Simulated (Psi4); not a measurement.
## Run report: BBr$_{2}$F, property calculation

System: BBr$_{2}$F, SMILES FB(Br)Br.
Method: PBE0/def2-TZVPP, RKS, dispersion D4 (Psi4 1.11).

The geometry was optimised with PBE0/def2-TZVP.

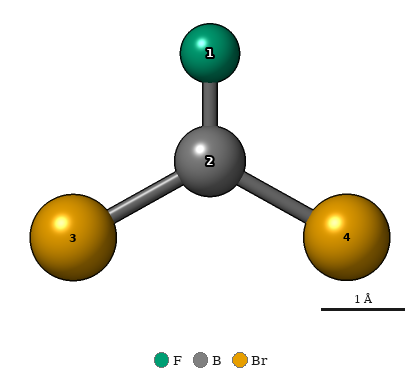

The input geometry (ball-and-stick view, seen on its broad side; atoms are numbered from 1 in the order of the input). Bond lengths as drawn: B–Br 1.90 Å and B–F 1.31 Å.

**Input file (bbr2f.dat)**
```
memory 3300 MB

molecule {
  0 1
  F      2.52245745     0.87944641     0.75037812
  B      0.28459653     0.06185641     0.09561258
  Br    -0.83142091    -3.13175618     1.30271672
  Br    -1.76475665     2.09882432    -2.03813010
  units au
  symmetry c1
}

set reference rks
set scf_type df
set dft_radial_points 99
set dft_spherical_points 590

energy_value, wavefunction = energy('pbe0-d4/def2-TZVPP', return_wfn=True)
oeprop(wavefunction, 'DIPOLE', 'MULLIKEN_CHARGES', 'LOWDIN_CHARGES', 'WIBERG_LOWDIN_INDICES', title='PBE0-D4')
print_variables()
```

Launch command:
```bash
psi4 -n 2 bbr2f.dat bbr2f.out
```

**Output**
```
Psi4 1.11 release

   => Loading Basis Set <=

    Name: DEF2-TZVPP
    Role: ORBITAL
    Keyword: BASIS

   => PBE0-D4(BJ,EEQ)ATM: Empirical Dispersion <=

        a1 =       0.400856
        a2 =       5.029288
       alp =      16.000000
        s6 =       1.000000
        s8 =       1.200655
        s9 =       1.000000
        ga =       3.000000
        gc =       2.000000
        wf =       6.000000

         ---------------------------------------------------------
                                   SCF
                              RKS Reference
                        2 Threads,   3147 MiB Core
         ---------------------------------------------------------

  ==> Geometry <==

    Molecular point group: c1
    Full point group: C1

    Geometry (in Bohr), charge = 0, multiplicity = 1:

       Center              X                  Y                   Z               Mass
    ------------   -----------------  -----------------  -----------------  -----------------
         F            3.341380754503     1.220836396813     0.977848254661    18.998403162730
         B            1.103519834503     0.403246396813     0.323082714661    11.009305360000
         BR          -0.012497605497    -2.790366193187     1.530186854661    78.918337600000
         BR          -0.945833345497     2.440214306813    -1.810659965339    78.918337600000

  Running in c1 symmetry.

  Rotational constants: A =      0.18864  B =      0.03873  C =      0.03213 [cm^-1]
  Rotational constants: A =   5655.31267  B =   1161.09081  C =    963.31322 [MHz]
  Nuclear repulsion =  430.658390847278952

  Charge       = 0
  Multiplicity = 1
  Electrons    = 84
  Nalpha       = 42
  Nbeta        = 42

  ==> Algorithm <==

  SCF Algorithm Type is DF.
  DIIS enabled.
  MOM disabled.
  Fractional occupation disabled.
  Guess Type is SAD.
  Energy threshold   = 1.00e-06
  Density threshold  = 1.00e-06
  Integral threshold = 1.00e-12

  ==> Primary Basis <==

  Basis Set: DEF2-TZVPP
    Blend: DEF2-TZVPP
    Number of shells: 54
    Number of basis functions: 158
    Number of Cartesian functions: 182
    Spherical Harmonics?: true
    Max angular momentum: 3

  ==> DFT Potential <==

   => LibXC <=

    Version 7.1.2

   => Composite Functional: PBE0-D4BJEEQATM <=

    PBE0-d4bjeeqatm Hyb-GGA Exchange-Correlation Functional

    Deriv               =              1
    GGA                 =           TRUE
    Meta                =          FALSE

    Exchange Hybrid     =           TRUE
    MP2 Hybrid          =          FALSE

   => Exchange Functionals <=

    0.7500   Perdew, Burke & Ernzerhof

   => Exact (HF) Exchange <=

    0.2500               HF

   => Correlation Functionals <=

    1.0000   Perdew, Burke & Ernzerhof

   => LibXC Density Thresholds  <==

    XC_HYB_GGA_XC_PBEH:  1.00E-15

   => Molecular Quadrature <=

    Radial Scheme          =       TREUTLER
    Pruning Scheme         =           NONE
    Nuclear Scheme         =       TREUTLER

    Blocking Scheme        =         OCTREE
    BS radius alpha        =              1
    Pruning alpha          =              1
    Radial Points          =             99
    Spherical Points       =            590
    Total Points           =         220488
    Total Blocks           =           1710
    Max Points             =            256
    Max Functions          =            145
    Weights Tolerance      =       1.00E-15

   => Loading Basis Set <=

    Name: (DEF2-TZVPP AUX)
    Role: JKFIT
    Keyword: DF_BASIS_SCF

  ==> Integral Setup <==

  DFHelper Memory: AOs need 0.131 GiB; user supplied 1.591 GiB.
  SCF_SUBTYPE=INCORE selected. In-core MEM_DF algorithm will be used.
  Using in-core AOs.

  ==> MemDFJK: Density-Fitted J/K Matrices <==

    J tasked:                   Yes
    K tasked:                   Yes
    wK tasked:                   No
    Memory [MiB]:              1628
    Algorithm:                 Core
    Schwarz Cutoff:           1E-12
    Mask sparsity (%):       5.0873
    Fitting Condition:        1E-10

   => Auxiliary Basis Set <=

  Basis Set: (DEF2-TZVPP AUX)
    Blend: DEF2-UNIVERSAL-JKFIT
    Number of shells: 170
    Number of basis functions: 684
    Number of Cartesian functions: 924
    Spherical Harmonics?: true
    Max angular momentum: 5

  Cached 100.0% of DFT collocation blocks in 0.714 [GiB].

  Minimum eigenvalue in the overlap matrix is 7.8426826109E-04.
  Reciprocal condition number of the overlap matrix is 1.4507527734E-04.
    Using symmetric orthogonalization.

  ==> Pre-Iterations <==

  SCF Guess: Superposition of Atomic Densities via on-the-fly atomic UHF (no occupation information).

   -------------------------
    Irrep   Nso     Nmo
   -------------------------
     A        158     158
   -------------------------
    Total     158     158
   -------------------------

  ==> Iterations <==

                           Total Energy        Delta E     RMS |[F,P]|

   @DF-RKS iter SAD: -5269.36236838884815   -5.26936e+03   0.00000e+00
   @DF-RKS iter   1: -5271.83947870033353   -2.47711e+00   1.34253e-02 DIIS/ADIIS
   @DF-RKS iter   2: -5271.93226372084246   -9.27850e-02   1.24079e-02 DIIS/ADIIS
   @DF-RKS iter   3: -5272.45916232081163   -5.26899e-01   8.75080e-04 DIIS/ADIIS
   @DF-RKS iter   4: -5272.46560625868096   -6.44394e-03   3.95680e-04 DIIS/ADIIS
   @DF-RKS iter   5: -5272.46724672222990   -1.64046e-03   3.59187e-05 DIIS
   @DF-RKS iter   6: -5272.46726175392996   -1.50317e-05   1.00049e-05 DIIS
   @DF-RKS iter   7: -5272.46726280245093   -1.04852e-06   2.80455e-06 DIIS
   @DF-RKS iter   8: -5272.46726288037826   -7.79273e-08   8.10022e-07 DIIS
  Energy and wave function converged.

  ==> Post-Iterations <==

   Electrons on quadrature grid:
      Ntotal   =   83.9999984821 ; deviation = -1.518e-06

    Orbital Energies [Eh]
    ---------------------

    Doubly Occupied:

       1A   -483.281522     2A   -483.281518     3A    -62.681907
       4A    -62.681903     5A    -56.454587     6A    -56.454579
       7A    -56.452808     8A    -56.452804     9A    -56.452141
      10A    -56.452135    11A    -24.817740    12A     -8.801262
      13A     -8.801258    14A     -6.939303    15A     -6.609492
      16A     -6.609488    17A     -6.603567    18A     -6.603564
      19A     -6.601510    20A     -6.601507    21A     -2.695998
      22A     -2.695993    23A     -2.694369    24A     -2.694366
      25A     -2.692740    26A     -2.692735    27A     -2.687831
      28A     -2.687827    29A     -2.687719    30A     -2.687715
      31A     -1.290654    32A     -0.844167    33A     -0.816638
      34A     -0.609231    35A     -0.526848    36A     -0.519134
      37A     -0.487389    38A     -0.393006    39A     -0.363293
      40A     -0.349471    41A     -0.332442    42A     -0.317249

    Virtual:

      43A     -0.049465    44A      0.011472    45A      0.047428
      46A      0.094638    47A      0.102715    48A      0.112301
      49A      0.129453    50A      0.182559    51A      0.210707
      52A      0.239657    53A      0.240097    54A      0.244659
      55A      0.256603    56A      0.274672    57A      0.276822
      58A      0.289885    59A      0.310070    60A      0.325405
      61A      0.353572    62A      0.427812    63A      0.440937
      64A      0.483909    65A      0.505801    66A      0.528763
      67A      0.550717    68A      0.644939    69A      0.658230
      70A      0.659136    71A      0.662043    72A      0.699842
      73A      0.717471    74A      0.788998    75A      0.859337
      76A      0.910733    77A      0.928824    78A      0.953271
      79A      0.996170    80A      1.122814    81A      1.203664
      82A      1.213822    83A      1.256994    84A      1.270569
      85A      1.308598    86A      1.310589    87A      1.331511
      88A      1.344206    89A      1.344528    90A      1.360255
      91A      1.364586    92A      1.471051    93A      1.485965
      94A      1.500944    95A      1.509183    96A      1.513151
      97A      1.517587    98A      1.561236    99A      1.596233
     100A      1.615368   101A      1.620930   102A      1.623976
     103A      1.634717   104A      1.654790   105A      1.689764
     106A      1.720282   107A      1.742355   108A      1.753424
     109A      1.791500   110A      1.809563   111A      1.871451
     112A      1.922212   113A      1.958946   114A      1.979372
     115A      2.081552   116A      2.143146   117A      2.203885
     118A      2.219238   119A      2.371478   120A      2.397875
     121A      2.491189   122A      2.531734   123A      2.595981
     124A      2.731283   125A      2.769038   126A      2.777238
     127A      2.790679   128A      2.991719   129A      3.474983
     130A      3.653769   131A      3.919272   132A      3.988242
     133A      4.003779   134A      4.008425   135A      4.017342
     136A      4.098119   137A      4.108316   138A      4.118234
     139A      4.249518   140A      4.293471   141A      4.308286
     142A      4.333679   143A      6.846852   144A      6.846934
     145A      6.956064   146A      6.980196   147A      7.067077
     148A      7.152033   149A      7.221478   150A      7.528575
     151A      7.572387   152A      8.351116   153A      8.414052
     154A      8.749302   155A      8.838654   156A      8.899362
     157A     14.409632   158A     57.220417

    Final Occupation by Irrep:
              A
    DOCC [    42 ]
    NA   [    42 ]
    NB   [    42 ]

  @DF-RKS Final Energy: -5272.46726288037826

   => Energetics <=

    Nuclear Repulsion Energy =            430.6583908472789517
    One-Electron Energy =               -8195.8026735307412309
    Two-Electron Energy =                2640.9197646240145332
    DFT Exchange-Correlation Energy =    -148.2391898264872339
    Empirical Dispersion Energy =          -0.0035549944432073
    VV10 Nonlocal Energy =                  0.0000000000000000
    Total Energy =                      -5272.4672628803782573

Computation Completed

Properties will be evaluated at   0.000000,   0.000000,   0.000000 [a0]

Properties computed using the SCF density matrix

 Multipole Moments:

 ------------------------------------------------------------------------------------
     Multipole            Electronic (a.u.)      Nuclear  (a.u.)        Total (a.u.)
 ------------------------------------------------------------------------------------

 L = 1.  Multiply by 2.5417464519 to convert [e a0] to [Debye]
 Dipole X            :         -2.1617381            2.0484427           -0.1132954
 Dipole Y            :         -0.7898592            0.7484435           -0.0414156
 Dipole Z            :         -0.6325820            0.5994890           -0.0330930
 Magnitude           :                                                    0.1250850

 ------------------------------------------------------------------------------------

	total time  =         45 seconds =       0.75 minutes

Properties will be evaluated at   0.000000,   0.000000,   0.000000 [a0]

Properties computed using the PBE0-D4 density matrix

 Multipole Moments:

 ------------------------------------------------------------------------------------
     Multipole            Electronic (a.u.)      Nuclear  (a.u.)        Total (a.u.)
 ------------------------------------------------------------------------------------

 L = 1.  Multiply by 2.5417464519 to convert [e a0] to [Debye]
 Dipole X            :         -2.1617381            2.0484427           -0.1132954
 Dipole Y            :         -0.7898592            0.7484435           -0.0414156
 Dipole Z            :         -0.6325820            0.5994890           -0.0330930
 Magnitude           :                                                    0.1250850

 ------------------------------------------------------------------------------------
  Mulliken Charges: (a.u.)
   Center  Symbol    Alpha    Beta     Spin     Total
       1     F     4.59066  4.59066  0.00000 -0.18132
       2     B     2.36465  2.36465  0.00000  0.27070
       3    BR    17.52234 17.52234  0.00000 -0.04469
       4    BR    17.52235 17.52235  0.00000 -0.04470

   Total alpha = 42.00000, Total beta = 42.00000, Total charge = -0.00000

  Lowdin Charges: (a.u.)
   Center  Symbol    Alpha    Beta     Spin     Total
       1     F     4.31675  4.31675  0.00000  0.36650
       2     B     3.23886  3.23886  0.00000 -1.47773
       3    BR    17.22219 17.22219  0.00000  0.55562
       4    BR    17.22220 17.22220  0.00000  0.55560

  Total alpha = 42.00000, Total beta = 42.00000, Total charge = -0.00000

  Wiberg Bond Indices using Orthogonal Lowdin Orbitals:

  Irrep: 1 Size: 4 x 4

                 1                   2                   3                   4

    1     0.00000000000000     2.16141573194757     0.10023403709757     0.10023698613213
    2     2.16141573194757     0.00000000000000     2.13315745463126     2.13312446957661
    3     0.10023403709757     2.13315745463126     0.00000000000000     0.14079897605059
    4     0.10023698613213     2.13312446957661     0.14079897605059     0.00000000000000

  Atomic Valences:

 #  #
 Irrep: 1
      1:    2.361886755177275
      2:    6.427697656155438
      3:    2.374190467779421
      4:    2.374160431759327

  Variable Map:
  ----------------------------------------------------------------------------
  "CURRENT ENERGY"                                  =>   -5272.467262880378
  "CURRENT REFERENCE ENERGY"                        =>   -5272.467262880378
  "DD SOLVATION ENERGY"                             =>       0.000000000000
  "DFT FUNCTIONAL TOTAL ENERGY"                     =>   -5272.463707885935
  "DFT TOTAL ENERGY"                                =>   -5272.467262880378
  "DFT VV10 ENERGY"                                 =>       0.000000000000
  "DFT XC ENERGY"                                   =>    -148.239189826487
  "DISPERSION CORRECTION ENERGY"                    =>      -0.003554994443
  "GRID ELECTRONS ALPHA"                            =>      41.999999241039
  "GRID ELECTRONS BETA"                             =>      41.999999241039
  "GRID ELECTRONS TOTAL"                            =>      83.999998482079
  "NUCLEAR REPULSION ENERGY"                        =>     430.658390847279
  "ONE-ELECTRON ENERGY"                             =>   -8195.802673530741
  "PBE0-D4(BJ,EEQ)ATM DISPERSION CORRECTION ENERGY" =>      -0.003554994443
  "PCM POLARIZATION ENERGY"                         =>       0.000000000000
  "PE ENERGY"                                       =>       0.000000000000
  "SCF ITERATION ENERGY"                            =>   -5272.467262880378
  "SCF ITERATIONS"                                  =>       8.000000000000
  "SCF TOTAL ENERGY"                                =>   -5272.467262880378
  "TWO-ELECTRON ENERGY"                             =>    2640.919764624015
  "XC GRID RADIAL POINTS"                           =>      99.000000000000
  "XC GRID SPHERICAL POINTS"                        =>     590.000000000000
  "XC GRID TOTAL POINTS"                            =>  220488.000000000000

  Array Variable Map:
  ----------------------------------------------------------------------------
  "CURRENT DIPOLE"                                  =>      -0.113295446188 ... -0.033093008254 1 by 3
  "PBE0-D4 DIPOLE"                                  =>      -0.113295446188 ... -0.033093008254 1 by 3
  "SCF DIPOLE"                                      =>      -0.113295446188 ... -0.033093008254 1 by 3
  "SCF TOTAL ENERGIES"                              =>   -5269.362368388848 ... -5272.467262880378 1 by 9

    Psi4 run time: 0:00:45.46
```

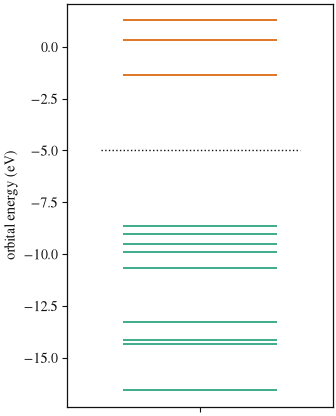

Orbital energies near the frontier; the dotted line parts filled from empty levels, and levels within 0.02 eV of each other stand side by side. Highest filled −8.63 eV, lowest empty −1.35 eV, 7.28 eV apart.

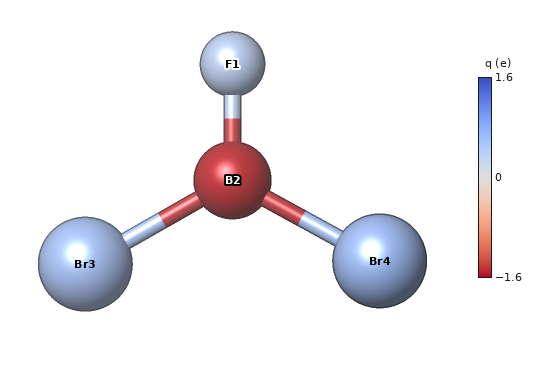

Löwdin charges, as the colour of each atom (ball-and-stick view, seen on its broad side; atoms are numbered from 1 in the order of the input). By element: F +0.37, B −1.48 and Br +0.56 e.

**Results in brief**

```tsv
quantity	value
outcome	converged
total energy	−5272.467263 hartree
dispersion energy	−0.003555 hartree
basis functions	158
HOMO	−8.63 eV
LUMO	−1.35 eV
dipole moment	0.32 D
hardware	2 threads of Intel Xeon @ 2.50GHz (Skylake/Cascade Lake), 189 GiB of memory available, shared host
wall time	48 s (CPU time 84 s)
peak memory	1.1 GiB
```
